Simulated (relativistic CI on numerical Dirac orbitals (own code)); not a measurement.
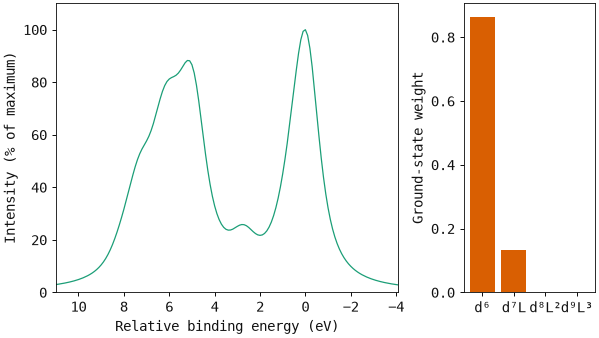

1s photoemission of nominal Fe²⁺ (d⁶) with Δ = 3.9, U_dd = 7.2, U_pd = 9, 10Dq = 0.9 (ligand 1.2), V(eg) = 1.5, V(t2g) = −0.7 eV, final-state hopping scaled by 0.9. Charge-transfer multiplet model of a cubic metal–ligand cluster, up to 3 ligand holes (L), atomic integrals computed for Dirac–Coulomb–Breit ions and scaled by 0.8, 300 K, Voigt broadening (Lorentzian 1.1 eV, Gaussian 0.6 eV). Energies are counted from the highest peak in the lower part of the range.

Question: What does the figure show?

Answer: The main maxima lie at 0.0 eV (100), 2.8 eV (26) and 5.2 eV (88), heights in % of the largest. The ground state is 86 % d⁶ and 13 % d⁷L, with 6.14 d electrons and S = 2.00.
